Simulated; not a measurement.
A series of calculations on CH4BFN

## 1. Relaxation

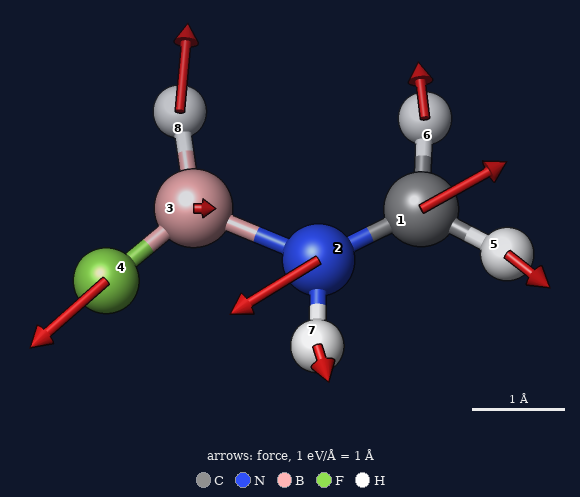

Starting geometry of CH4BFN (charge +1) with the computed forces as red arrows. A ball-and-stick model, seen at a tilt.

The run was meant to prepare an end point of a later path (torsion) calculation, from a guessed geometry; whether the relaxed structure still is that end point isn't judged here.

Method: RKS PBE-D4/def2-SVP.

The input:
```yaml
crystal:
  periodic: [false, false, false]
  atoms:
    - { symbol: C, position_ang: [0.67412, 0.95503, -0.41591] }
    - { symbol: "N", position_ang: [0.39421, -0.12886, 0.18204] }
    - { symbol: B, position_ang: [-0.95335, -0.80558, 0.25552] }
    - { symbol: F, position_ang: [-0.93374, -1.90003, 0.91688] }
    - { symbol: H, position_ang: [1.68191, 1.36551, -0.42198] }
    - { symbol: H, position_ang: [-0.10326, 1.50234, -0.94356] }
    - { symbol: H, position_ang: [1.1462, -0.62959, 0.67128] }
    - { symbol: H, position_ang: [-1.90609, -0.3588, -0.24427] }
total_charge: 1
basis:
  gaussian: { orbitals: def2-SVP }
hamiltonian:
  xc: pbe
  dispersion: d4
relax:
  f_tol: 0.015
  max_steps: 40
```

Run as
```bash
dft run input.yaml --threads 1 --pin off --max-ram 2048MiB --backend cpu --events-out ev --progress --plain --runs-dir out
```

> Is this structure relaxed? If not, where do the atoms go?

It isn't relaxed: the largest force vector, on N atoms, is 1.17 eV/Å. The final displacements follow the starting forces only in part (cosine between the two patterns 0.43). H8 moves most after the best rigid fit: 0.091 Å. By element the largest moves are H 0.091 Å, F 0.060 Å, N 0.044 Å, B 0.016 Å, C 0.011 Å. Near-neighbour distances that change, for instance: B3–H8 1.165 → 1.204 Å, C1–N2 1.269 → 1.293 Å, N2–B3 1.510 → 1.530 Å, B3–F4 1.279 → 1.297 Å. Bond angles that change, for instance: B3–N2–H7 114.3° → 118.1°, N2–B3–H8 122.5° → 118.8°, C1–N2–B3 127.1° → 123.9°. Over 6 geometry steps the energy falls by 8.29 kJ/mol. The largest force component goes from 1 to 0.0028 eV/Å.

## 2. Relaxation

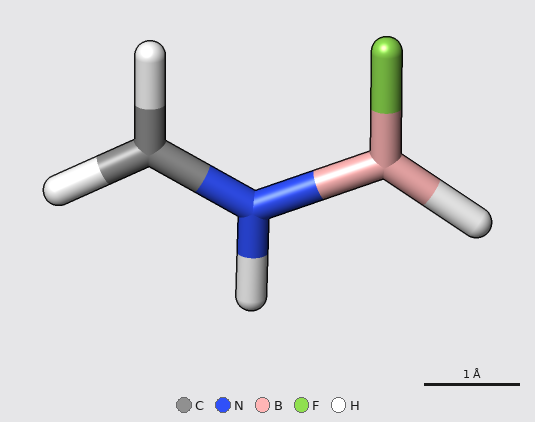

CH₄BFN (charge +1), before the relaxation. The picture is a stick view, seen from a free direction.

The run was meant to prepare an end point of a later path (torsion) calculation, from a guessed geometry; whether the relaxed structure still is that end point isn't judged here.

Computed with an electronic-structure code, RKS PBE-D4/def2-SVP.

The input:
```yaml
crystal:
  periodic: [false, false, false]
  atoms:
    - { symbol: C, position_ang: [0.67412, 0.95503, -0.41591] }
    - { symbol: "N", position_ang: [0.39421, -0.12886, 0.18204] }
    - { symbol: B, position_ang: [-0.95335, -0.80558, 0.25552] }
    - { symbol: F, position_ang: [-1.87494, -0.16409, -0.35666] }
    - { symbol: H, position_ang: [1.68191, 1.36551, -0.42198] }
    - { symbol: H, position_ang: [-0.10326, 1.50234, -0.94356] }
    - { symbol: H, position_ang: [1.1462, -0.62959, 0.67128] }
    - { symbol: H, position_ang: [-1.11779, -1.81339, 0.81623] }
total_charge: 1
basis:
  gaussian: { orbitals: def2-SVP }
hamiltonian:
  xc: pbe
  dispersion: d4
relax:
  f_tol: 0.015
  max_steps: 40
```

Command:
```bash
dft run input.yaml --threads 1 --pin off --max-ram 2048MiB --backend cpu --events-out ev --progress --plain --runs-dir out
```

Predict the outcome.

Over 6 geometry steps the energy falls by 2.20 kcal/mol. Largest force component: 1.3 eV/Å at the start, 0.0056 eV/Å at the end. F4 moves most after the best rigid fit: 0.049 Å. By element the largest moves are F 0.049 Å, H 0.041 Å, B 0.030 Å, N 0.025 Å, C 0.011 Å. Among the contacts that change: B3–H8 1.165 → 1.202 Å, N2–B3 1.510 → 1.538 Å, C1–N2 1.269 → 1.294 Å, B3–F4 1.279 → 1.300 Å. Among the angles between lasting bonds that change: N2–B3–H8 122.5° → 119.1°, B3–N2–H7 114.3° → 117.6°, C1–N2–B3 127.1° → 124.7°. The run took 11 s on 1 thread of Intel(R) Xeon(R) Platinum 8488C (Sapphire Rapids), on a shared host, peak memory 0.16 GiB.

Step by step:

```csv
step,"E − E(0), kcal/mol","largest force component, eV/Å"
0,0.00,1.3436
1,-1.94,0.3730
2,-2.18,0.1051
3,-2.20,0.0570
4,-2.20,0.0186
5,-2.20,0.0193
6,-2.20,0.0056
```

The structure at the end:

```xyz
8

C     0.6805    0.9629   -0.4186
N     0.4109   -0.1464    0.1899
B    -0.9802   -0.8001    0.2446
F    -1.9081   -0.1416   -0.3845
H     1.7066    1.3746   -0.4159
H    -0.1334    1.4969   -0.9444
H     1.1869   -0.6300    0.6755
H    -1.1160   -1.8349    0.8403
```

## 3. Path

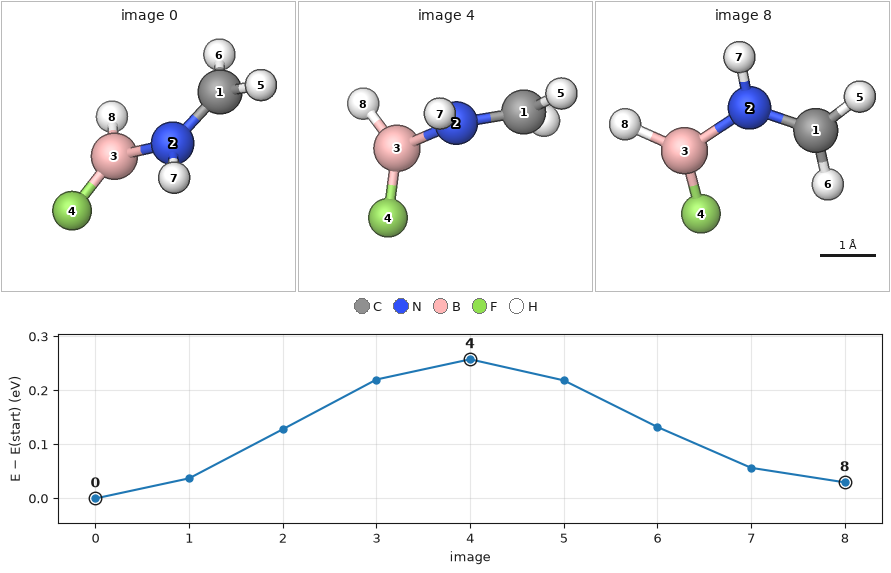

NEB run on CH₄BFN (charge +1). Images are numbered from 0 (start) to 8 (end). The picture is a ball-and-stick view, seen from a free direction.

Method: RKS PBE-D4/def2-SVP. Run with 7 movable images; climbing image; force threshold 0.05 eV/Å; iteration limit 60; starting path by image-dependent pair potential.

### Read off the barrier and say what moves.

The motion is a rotation about the N2–B3 bond by about 180°. No bond forms or breaks between the ends. Bond angles that change up to the highest image, for instance: C1–N2–B3 123.9° → 126.7°. The energy climbs by 0.258 eV to image 4 and then falls by 0.228 eV, so the end point sits at +0.030 eV. The band is converged. At the top, the vibrational analysis gives one imaginary mode (174i cm⁻¹), as a transition state must have.

Cost: 56 s on 1 thread of Intel(R) Xeon(R) Platinum 8488C (Sapphire Rapids) (shared host), peak memory 0.15 GiB.
